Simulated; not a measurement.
CH3: geometry relaxation

- system: CH3, multiplicity 2
- method: wB97X-V/def2-SVP, UKS

Figures and captions count atoms from 1; the log counts them from 0 in places.

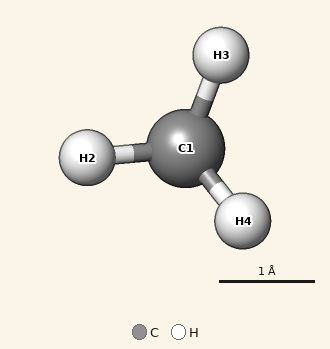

Figure 1. The structure as given in the input (ball-and-stick view, seen on its broad side; atoms are numbered from 1 in the order of the input).

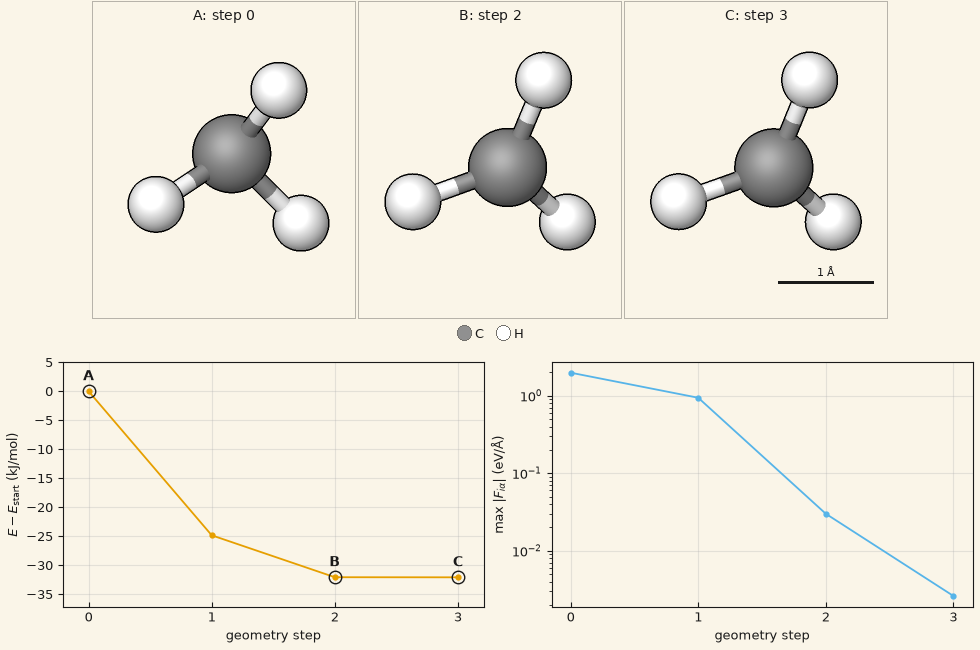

Figure 2. Frames of the relaxation (ball-and-stick view, seen at a tilt) above the curves, on which the letters mark them (the first geometry is step 0 here and step 1 in the log).

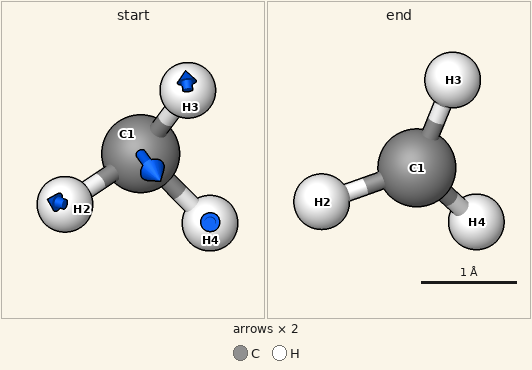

Figure 3. Before (left) and after (right) the relaxation, at one scale (ball-and-stick view, seen at a tilt). The blue arrows give the displacements, magnified 2 times. After 3 geometry steps the energy has fallen by 32.1 kJ/mol. The largest force component goes from 2 to 0.0026 eV/Å. The largest move after the best rigid fit is that of C1, 0.29 Å. Largest moves by element: C 0.29 Å, H 0.12 Å. Among the angles that change: H2–C1–H3 108.5° → 120.0°. (Atoms are counted from 1 in the order of the input.)

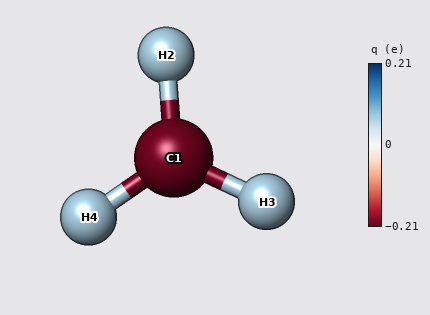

Figure 4. Mulliken charges, as the colour of each atom (ball-and-stick view, seen on its broad side; atoms are numbered from 1 in the order of the input). By element: C −0.20 and H +0.07 e.

The input that produced these results follows, with the program's output.

### Input file
```yaml
crystal:
  periodic: [false, false, false]
  atoms:
    - symbol: C
      position_ang: [-0.230800, 0.936500, 1.233300]
    - symbol: H
      position_ang: [0.625000, 0.510600, 1.765400]
    - symbol: H
      position_ang: [-1.138100, 0.442600, 1.585600]
    - symbol: H
      position_ang: [-0.298200, 1.998600, 1.479400]
basis:
  gaussian: {orbitals: def2-SVP}
hamiltonian: {xc: {name: wB97X-V}}
magnetization: {spin_polarized: true, initial_magnetization: 1}
relax: {}
```

Launch command:
```bash
dft run molecule.yaml --threads 1 --pin off --max-ram 3480MiB --events-out events.jsonl --progress --plain --runs-dir runs
```

### Output
```
The last accepted step is kept in runs//last_step.txt (removed where the run ends without a failure and the disk answers)
Functional definition: wB97X-V
  name "wB97X-V"
  parameter omega = 0.3/bohr
  parameter cx = 0.167
  parameter cx1 = 0.603
  parameter cx2 = 1.194
  parameter css0 = 0.556
  parameter css1 = -0.257
  parameter cos0 = 1.219
  parameter cos1 = -1.850
  parameter b = 6.0
  parameter c = 0.01
  exchange = spin_sum(e_x_unif_sr(omega)*poly(b97_u_x, 1 - cx, cx1, cx2)) + cx*exact_x_sr(omega) + exact_x_lr(omega)
  correlation = spin_sum(e_c_pw_same_spin*poly(b97_u_same, css0, css1))
      + integral(e_c_pw_opposite_spin*poly(b97_u_opposite, cos0, cos1)) + vv10(b, c)
326 factors; integrals over basis functions are off by at most 3.5e-4 eV
109 factors; integrals over basis functions are off by at most 7.3e-7 eV
mean field evaluation 1: about -1081.7009 eV, gradient 1.1e1 eV
mean field evaluation 2: about -1082.1989 eV, gradient 6.1e0 eV
mean field evaluation 4: about -1082.3843 eV, gradient 1.3e-1 eV
mean field evaluation 8: about -1082.3859 eV, gradient 1.9e-3 eV
mean field -1082.38585169 eV, -39.7769463821 hartree, gradient 4.6e-5 eV, S^2 0.752087; 0 other end points of the search recorded, 0 dependent functions left out
the calculation of the forces begins
reference -1082.38585087 eV, -39.7769463520 hartree; 5, 4 occupied and 24, 25 virtual orbitals, 326 factors
relax step   1: F+E_penalty+E_count = -1082.38585169 eV  Δ(F+E_penalty+E_count) = +0.000e0 eV  max|allowed force component| = 1.978e0 eV/Å  Δτ_max = 0.0000 Å  (21 SCF iters, accepted)
these checks for a lower state are left out or cut short: starts, cluster_reference, orbital_swaps, neighbouring_geometries, increment
326 factors; integrals over basis functions are off by at most 4.0e-4 eV
109 factors; integrals over basis functions are off by at most 7.0e-7 eV
mean field evaluation 16: about -1082.6432 eV, gradient 5.1e-4 eV
mean field -1082.64321859 eV, -39.7864044414 hartree, gradient 1.6e-5 eV, S^2 0.752822; 0 other end points of the search recorded, 0 dependent functions left out
the calculation of the forces begins
reference -1082.64321774 eV, -39.7864044100 hartree; 5, 4 occupied and 24, 25 virtual orbitals, 326 factors
relax step   2: F+E_penalty+E_count = -1082.64321859 eV  Δ(F+E_penalty+E_count) = -2.574e-1 eV  max|allowed force component| = 9.395e-1 eV/Å  Δτ_max = 0.1379 Å  (25 SCF iters, accepted)
these checks for a lower state are left out or cut short: starts, cluster_reference, orbital_swaps, neighbouring_geometries, increment
326 factors; integrals over basis functions are off by at most 3.8e-4 eV
109 factors; integrals over basis functions are off by at most 6.4e-7 eV
mean field -1082.71814747 eV, -39.7891580269 hartree, gradient 1.5e-5 eV, S^2 0.753069; 0 other end points of the search recorded, 0 dependent functions left out
the calculation of the forces begins
reference -1082.71814663 eV, -39.7891579960 hartree; 5, 4 occupied and 24, 25 virtual orbitals, 326 factors
relax step   3: F+E_penalty+E_count = -1082.71814747 eV  Δ(F+E_penalty+E_count) = -7.493e-2 eV  max|allowed force component| = 2.999e-2 eV/Å  Δτ_max = 0.1398 Å  (24 SCF iters, accepted)
these checks for a lower state are left out or cut short: starts, cluster_reference, orbital_swaps, neighbouring_geometries, increment
326 factors; integrals over basis functions are off by at most 3.9e-4 eV
109 factors; integrals over basis functions are off by at most 6.4e-7 eV
mean field -1082.71831737 eV, -39.7891642705 hartree, gradient 1.1e-5 eV, S^2 0.753080; 0 other end points of the search recorded, 0 dependent functions left out
the calculation of the forces begins
reference -1082.71831653 eV, -39.7891642397 hartree; 5, 4 occupied and 24, 25 virtual orbitals, 326 factors
relax step   4: F+E_penalty+E_count = -1082.71831737 eV  Δ(F+E_penalty+E_count) = -1.699e-4 eV  max|allowed force component| = 2.614e-3 eV/Å  Δτ_max = 0.0083 Å  (23 SCF iters, accepted)
326 factors; integrals over basis functions are off by at most 3.9e-4 eV
109 factors; integrals over basis functions are off by at most 6.4e-7 eV
mean field evaluation 32: about -1082.7169 eV, gradient 1.1e-2 eV
mean field -1082.71831737 eV, -39.7891642705 hartree, gradient 1.1e-5 eV, S^2 0.753080; 1 other end points of the search recorded, 0 dependent functions left out
the calculation of the forces begins
reference -1082.71831653 eV, -39.7891642397 hartree; 5, 4 occupied and 24, 25 virtual orbitals, 326 factors
Total energy: -1082.71831653 eV, -39.7891642397 hartree
Atom 0 at    -0.260488     0.972032     1.515583 Å, force    -0.000142     0.000111     0.000883 eV/Å
Atom 1 at     0.693968     0.467838     1.681434 Å, force    -0.002205     0.001146    -0.000684 eV/Å
Atom 2 at    -1.186448     0.393539     1.490035 Å, force     0.002252     0.001357    -0.000234 eV/Å
Atom 3 at    -0.289132     2.054891     1.376648 Å, force     0.000095    -0.002614     0.000035 eV/Å
Dipole moment:    -0.000023     0.000027     0.000214 e Å
```

### Trajectory as extended XYZ (Å, eV, eV/Å), 4 frames, from step=1 to step=4
```
4
Properties=species:S:1:pos:R:3:forces:R:3 step=1 energy=-1082.38585
C    -0.2308    0.9365    1.2333   -0.1392   0.2388   1.9778
H     0.6250    0.5106    1.7654    0.5313  -0.3265  -0.5927
H    -1.1381    0.4426    1.5856   -0.4515  -0.4109  -0.6574
H    -0.2982    1.9986    1.4794    0.0594   0.4986  -0.7277
4
Properties=species:S:1:pos:R:3:forces:R:3 step=2 energy=-1082.64322
C    -0.2447    0.9536    1.3694   -0.0931   0.1176   0.9395
H     0.6952    0.4704    1.7313   -0.5824   0.2875  -0.4207
H    -1.1976    0.3964    1.5386    0.6193   0.3230  -0.2952
H    -0.2950    2.0680    1.4244    0.0562  -0.7282  -0.2236
4
Properties=species:S:1:pos:R:3:forces:R:3 step=3 energy=-1082.71815
C    -0.2596    0.9710    1.5074   -0.0024   0.0027   0.0214
H     0.6928    0.4686    1.6840    0.0281  -0.0153  -0.0024
H    -1.1859    0.3944    1.4928   -0.0256  -0.0174  -0.0079
H    -0.2894    2.0543    1.3795   -0.0001   0.0300  -0.0111
4
Properties=species:S:1:pos:R:3:forces:R:3 step=4 energy=-1082.71832
C    -0.2605    0.9720    1.5156   -0.0001   0.0001   0.0009
H     0.6940    0.4678    1.6814   -0.0022   0.0011  -0.0007
H    -1.1864    0.3935    1.4900    0.0023   0.0014  -0.0002
H    -0.2891    2.0549    1.3766    0.0001  -0.0026   0.0000
```

### Summary

```json
{"quantity": "outcome", "value": "converged"}
{"quantity": "total energy", "value": "−39.789164 hartree"}
{"quantity": "basis functions", "value": "29"}
{"quantity": "largest force", "value": "0.003 eV/Å"}
{"quantity": "⟨S²⟩", "value": "0.753"}
{"quantity": "SCF solution under orbital rotations", "value": "stable"}
{"quantity": "dipole moment", "value": "0.00 D"}
{"quantity": "hardware", "value": "1 thread of Arm Neoverse V1, 24 GiB of memory available, shared host"}
{"quantity": "wall time", "value": "8.7 s"}
{"quantity": "peak memory", "value": "0.12 GiB"}
```
